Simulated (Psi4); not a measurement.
**Single-point calculation, with input and output: C6H8 (charge +1)**

C6H8, charge +1, multiplicity 2, computed with HSE06/6-31G*, UKS (Psi4 1.11).

The geometry is that of the parent species in another charge or spin state. The geometry comes from this level: PBE0-D4/def2-TZVP.

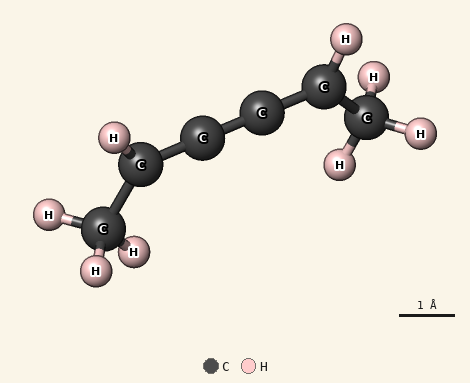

Fig. 1: The structure as given in the input (ball-and-stick view, seen at a tilt). Bond lengths as drawn: C–C 1.26 to 1.49 Å and C–H 1.09 Å.

**The input (run.py)**
```python
import psi4

psi4.set_memory('2200 MB')
psi4.set_num_threads(1)
psi4.core.set_output_file('output.dat', False)

with open('c6h8.xyz') as f:
    atoms = ''.join(f.readlines()[2:])
molecule = psi4.geometry('1 2\n' + atoms + 'symmetry c1')

psi4.set_options({
    'basis': '6-31G*',
    'reference': 'uks',
    'puream': True,
    'e_convergence': 1e-09,
    'd_convergence': 1e-08,
    'scf_type': 'pk',
    'dft_radial_points': 99,
    'dft_spherical_points': 590,
    'maxiter': 100,
})

e, wfn = psi4.energy('HSE06', molecule=molecule, return_wfn=True)
print('E =', round(e, 9))
```

**File c6h8.xyz**
```
14
C6H8
C      2.751990     0.646710     0.298930
C      1.919740    -0.574760     0.509220
C      0.624820    -0.643510     0.299360
C     -0.621200    -0.706280     0.096480
C     -1.916160    -0.768100    -0.115310
C     -2.754700     0.369300    -0.597000
H      3.542990     0.454950    -0.433430
H      2.147980     1.482550    -0.053250
H      3.247990     0.942290     1.229210
H      2.432070    -1.468470     0.862190
H     -2.423610    -1.713320     0.071340
H     -3.545420     0.600070     0.124330
H     -3.251290     0.112860    -1.538510
H     -2.155190     1.265720    -0.753570
```

Hardware: 1 thread of Intel Xeon (Granite Rapids), 12 GiB of memory available, shared host.

Run as:
```bash
python run.py
```

**Log**
```
=> Loading Basis Set <=

    Name: 6-31G*
    Role: ORBITAL
    Keyword: BASIS

         ---------------------------------------------------------
                                   SCF
                              UKS Reference
                        1 Threads,   2098 MiB Core
         ---------------------------------------------------------

  ==> Geometry <==

    Molecular point group: c1
    Full point group: C1

    Geometry (in Angstrom), charge = 1, multiplicity = 2:

       Center              X                  Y                   Z               Mass
    ------------   -----------------  -----------------  -----------------  -----------------
         C            2.751373420677     0.876903749645     0.231425041474    12.000000000000
         C            1.919123420677    -0.344566250355     0.441715041474    12.000000000000
         C            0.624203420677    -0.413316250355     0.231855041474    12.000000000000
         C           -0.621816579323    -0.476086250355     0.028975041474    12.000000000000
         C           -1.916776579323    -0.537906250355    -0.182814958526    12.000000000000
         C           -2.755316579323     0.599493749645    -0.664504958526    12.000000000000
         H            3.542373420677     0.685143749645    -0.500934958526     1.007825032230
         H            2.147363420677     1.712743749645    -0.120754958526     1.007825032230
         H            3.247373420677     1.172483749645     1.161705041474     1.007825032230
         H            2.431453420677    -1.238276250355     0.794685041474     1.007825032230
         H           -2.424226579323    -1.483126250355     0.003835041474     1.007825032230
         H           -3.546036579323     0.830263749645     0.056825041474     1.007825032230
         H           -3.251906579323     0.343053749645    -1.606014958526     1.007825032230
         H           -2.155806579323     1.495913749645    -0.821074958526     1.007825032230

  Running in c1 symmetry.

  Rotational constants: A =      0.42411  B =      0.04677  C =      0.04279 [cm^-1]
  Rotational constants: A =  12714.53911  B =   1402.02961  C =   1282.73866 [MHz]
  Nuclear repulsion =  191.198299632381037

  Charge       = 1
  Multiplicity = 2
  Electrons    = 43
  Nalpha       = 22
  Nbeta        = 21

  ==> Algorithm <==

  SCF Algorithm Type is PK.
  DIIS enabled.
  MOM disabled.
  Fractional occupation disabled.
  Guess Type is SAD.
  Energy threshold   = 1.00e-09
  Density threshold  = 1.00e-08
  Integral threshold = 1.00e-12

  ==> Primary Basis <==

  Basis Set: 6-31G*
    Blend: 6-31G*
    Number of shells: 52
    Number of basis functions: 100
    Number of Cartesian functions: 106
    Spherical Harmonics?: true
    Max angular momentum: 2

  ==> DFT Potential <==

   => LibXC <=

    Version 7.1.2

   => Composite Functional: HSE06 <=

    HSE06 Hyb-GGA Exchange-Correlation Functional

    Deriv               =              1
    GGA                 =           TRUE
    Meta                =          FALSE

    Exchange Hybrid     =           TRUE
    MP2 Hybrid          =          FALSE

   => Exchange Functionals <=

    1.0000   short-range part of the PBE (default w=0 gives PBEh) [omega = 0.1100]
    -0.2500   short-range part of the PBE (default w=0 gives PBEh) [omega = 0.1100]

   => Exact (HF) Exchange <=

    -0.2500            HF,LR [omega = 0.1100]
    0.2500               HF

   => Correlation Functionals <=

    1.0000   Perdew, Burke & Ernzerhof

   => LibXC Density Thresholds  <==

    XC_HYB_GGA_XC_HSE06:  1.00E-15

   => Molecular Quadrature <=

    Radial Scheme          =       TREUTLER
    Pruning Scheme         =           NONE
    Nuclear Scheme         =       TREUTLER

    Blocking Scheme        =         OCTREE
    BS radius alpha        =              1
    Pruning alpha          =              1
    Radial Points          =             99
    Spherical Points       =            590
    Total Points           =         764214
    Total Blocks           =           5387
    Max Points             =            256
    Max Functions          =             96
    Weights Tolerance      =       1.00E-15

  ==> Integral Setup <==

  Using in-core PK algorithm.
   Calculation information:
      Number of atoms:                  14
      Number of AO shells:              52
      Number of primitives:            122
      Number of atomic orbitals:       106
      Number of basis functions:       100

      Integral cutoff                 1.00e-12
      Number of threads:                 1

  Performing in-core PK
  Using 38261325 doubles for integral storage.
  We computed 734398 shell quartets total.
  Whereas there are 950131 unique shell quartets.

  Computing range-separated integrals for PK
  We computed 734398 wK shell quartets total.
  Whereas there are 950131 wK unique shell quartets.

  ==> DiskJK: Disk-Based J/K Matrices <==

    J tasked:                  Yes
    K tasked:                  Yes
    wK tasked:                 Yes
    Omega:               1.100E-01
    Memory [MiB]:              762
    Schwarz Cutoff:          1E-12

  Cached 50.0% of DFT collocation blocks in 0.775 [GiB].

  Minimum eigenvalue in the overlap matrix is 1.8395089425E-04.
  Reciprocal condition number of the overlap matrix is 3.7281427391E-05.
    Using symmetric orthogonalization.

  ==> Pre-Iterations <==

  SCF Guess: Superposition of Atomic Densities via on-the-fly atomic UHF (no occupation information).

   -------------------------
    Irrep   Nso     Nmo
   -------------------------
     A        100     100
   -------------------------
    Total     100     100
   -------------------------

  ==> Iterations <==

                        Total Energy        Delta E     RMS |[F,P]|

   @UKS iter SAD:  -232.34589321625171   -2.32346e+02   0.00000e+00
   @UKS iter   1:  -232.55870942190089   -2.12816e-01   6.53506e-03 DIIS/ADIIS
   @UKS iter   2:  -232.58528493288605   -2.65755e-02   6.10311e-03 DIIS/ADIIS
   @UKS iter   3:  -232.79199034494843   -2.06705e-01   5.36220e-04 DIIS/ADIIS
   @UKS iter   4:  -232.79333973760228   -1.34939e-03   1.78701e-04 DIIS/ADIIS
   @UKS iter   5:  -232.79357127325193   -2.31536e-04   7.61447e-05 DIIS
   @UKS iter   6:  -232.79361405807563   -4.27848e-05   3.25428e-05 DIIS
   @UKS iter   7:  -232.79362383483186   -9.77676e-06   1.63389e-05 DIIS
   @UKS iter   8:  -232.79362678489593   -2.95006e-06   2.91631e-06 DIIS
   @UKS iter   9:  -232.79362676929807    1.55979e-08   3.63685e-06 DIIS
   @UKS iter  10:  -232.79362684737825   -7.80802e-08   7.16508e-07 DIIS
   @UKS iter  11:  -232.79362684660560    7.72644e-10   7.44841e-08 DIIS
   @UKS iter  12:  -232.79362684666330   -5.76961e-11   1.94392e-08 DIIS
   @UKS iter  13:  -232.79362684658756    7.57439e-11   6.19010e-09 DIIS
  Energy and wave function converged.

  ==> Post-Iterations <==

   Electrons on quadrature grid:
      Nalpha   =   22.0000007899 ; deviation = 7.899e-07
      Nbeta    =   21.0000008870 ; deviation = 8.870e-07
      Ntotal   =   43.0000016769 ; deviation = 1.677e-06

   @Spin Contamination Metric:   2.030482195E-02
   @S^2 Expected:                7.500000000E-01
   @S^2 Observed:                7.703048219E-01
   @S   Expected:                5.000000000E-01
   @S   Observed:                5.000000000E-01

    Orbital Energies [Eh]
    ---------------------

    Alpha Occupied:

       1A    -10.482643     2A    -10.482633     3A    -10.458984
       4A    -10.457605     5A    -10.392027     6A    -10.392023
       7A     -1.053209     8A     -1.020021     9A     -0.930618
      10A     -0.874698    11A     -0.829025    12A     -0.711031
      13A     -0.697258    14A     -0.628898    15A     -0.619005
      16A     -0.617761    17A     -0.604070    18A     -0.557725
      19A     -0.557255    20A     -0.543615    21A     -0.461799
      22A     -0.457113

    Alpha Virtual:

      23A     -0.282394    24A     -0.189118    25A     -0.069631
      26A     -0.043846    27A     -0.036525    28A     -0.027983
      29A     -0.019714    30A     -0.010404    31A     -0.002837
      32A      0.007834    33A      0.009428    34A      0.066637
      35A      0.092060    36A      0.118402    37A      0.203188
      38A      0.215014    39A      0.233851    40A      0.300946
      41A      0.338160    42A      0.350038    43A      0.379958
      44A      0.389699    45A      0.434588    46A      0.436069
      47A      0.450944    48A      0.470309    49A      0.485425
      50A      0.550655    51A      0.564842    52A      0.569402
      53A      0.588488    54A      0.622081    55A      0.690344
      56A      0.696639    57A      0.709173    58A      0.734436
      59A      0.750479    60A      0.750503    61A      0.776484
      62A      0.791459    63A      0.792323    64A      0.868201
      65A      0.929539    66A      1.004523    67A      1.006688
      68A      1.052703    69A      1.134505    70A      1.146184
      71A      1.215287    72A      1.243290    73A      1.336125
      74A      1.390846    75A      1.407613    76A      1.412480
      77A      1.466563    78A      1.609198    79A      1.612244
      80A      1.672952    81A      1.694860    82A      1.733910
      83A      1.763133    84A      1.818247    85A      1.880613
      86A      1.908225    87A      1.979184    88A      2.011858
      89A      2.061313    90A      2.100553    91A      2.131785
      92A      2.135787    93A      2.233651    94A      2.265209
      95A      2.349314    96A      2.498557    97A      2.748590
      98A      2.756318    99A      2.959751   100A      3.421230

    Beta Occupied:

       1A    -10.475597     2A    -10.475590     3A    -10.458264
       4A    -10.456843     5A    -10.392175     6A    -10.392172
       7A     -1.039077     8A     -1.001146     9A     -0.928837
      10A     -0.867014    11A     -0.821260    12A     -0.704855
      13A     -0.692450    14A     -0.623799    15A     -0.613460
      16A     -0.596457    17A     -0.588244    18A     -0.556197
      19A     -0.555550    20A     -0.523165    21A     -0.461671

    Beta Virtual:

      22A     -0.378480    23A     -0.235607    24A     -0.186934
      25A     -0.043504    26A     -0.040271    27A     -0.030042
      28A     -0.026595    29A     -0.017411    30A     -0.006269
      31A      0.001974    32A      0.012056    33A      0.015179
      34A      0.071486    35A      0.097263    36A      0.123140
      37A      0.208310    38A      0.218723    39A      0.237524
      40A      0.317066    41A      0.339922    42A      0.373313
      43A      0.387320    44A      0.396691    45A      0.438504
      46A      0.451563    47A      0.454923    48A      0.487695
      49A      0.492418    50A      0.553103    51A      0.571614
      52A      0.577125    53A      0.599162    54A      0.626100
      55A      0.695559    56A      0.700754    57A      0.714560
      58A      0.739783    59A      0.752328    60A      0.752345
      61A      0.784768    62A      0.794798    63A      0.797551
      64A      0.878613    65A      0.936238    66A      1.010926
      67A      1.014192    68A      1.071594    69A      1.138270
      70A      1.150239    71A      1.230035    72A      1.260363
      73A      1.340247    74A      1.398343    75A      1.409321
      76A      1.416283    77A      1.492774    78A      1.614842
      79A      1.620421    80A      1.682735    81A      1.698816
      82A      1.737192    83A      1.779224    84A      1.827494
      85A      1.892736    86A      1.921089    87A      1.999926
      88A      2.015464    89A      2.077024    90A      2.116407
      91A      2.139360    92A      2.148420    93A      2.240664
      94A      2.280351    95A      2.353865    96A      2.503288
      97A      2.752891    98A      2.773216    99A      2.962556
     100A      3.424620

    Final Occupation by Irrep:
              A
    DOCC [    21 ]
    SOCC [     1 ]
    NA   [    22 ]
    NB   [    21 ]

  @UKS Final Energy:  -232.79362684658756

   => Energetics <=

    Nuclear Repulsion Energy =            191.1982996323810369
    One-Electron Energy =                -681.3041916253534964
    Two-Electron Energy =                 284.4863193417348270
    DFT Exchange-Correlation Energy =     -27.1740541953499068
    Empirical Dispersion Energy =           0.0000000000000000
    VV10 Nonlocal Energy =                  0.0000000000000000
    Total Energy =                       -232.7936268465875571

  UHF NO Occupations:
  HONO-2 :   20  A 1.9997399
  HONO-1 :   21  A 1.9906711
  HONO-0 :   22  A 1.0000000
  LUNO+0 :   23  A 0.0093289
  LUNO+1 :   24  A 0.0002601
  LUNO+2 :   25  A 0.0002582
  LUNO+3 :   26  A 0.0001180

Computation Completed

Properties will be evaluated at   0.000000,   0.000000,   0.000000 [a0]

Properties computed using the SCF density matrix

 Multipole Moments:

 ------------------------------------------------------------------------------------
     Multipole            Electronic (a.u.)      Nuclear  (a.u.)        Total (a.u.)
 ------------------------------------------------------------------------------------

 L = 1.  Multiply by 2.5417464519 to convert [e a0] to [Debye]
 Dipole X            :          0.0091111           -0.0088241            0.0002871
 Dipole Y            :         -3.4124890            3.2982051           -0.1142838
 Dipole Z            :          1.0008701           -0.9672151            0.0336550
 Magnitude           :                                                    0.1191366

 ------------------------------------------------------------------------------------

	total time  =         72 seconds =       1.20 minutes
```

**Standard output**
```
E = -232.793626847
```

**Key numbers**

| quantity | value |
| --- | --- |
| outcome | converged |
| total energy | −232.793627 hartree |
| basis functions | 100 |
| ⟨S²⟩ | 0.770 |
| wall time | 74 s |
| peak memory | 1.3 GiB |
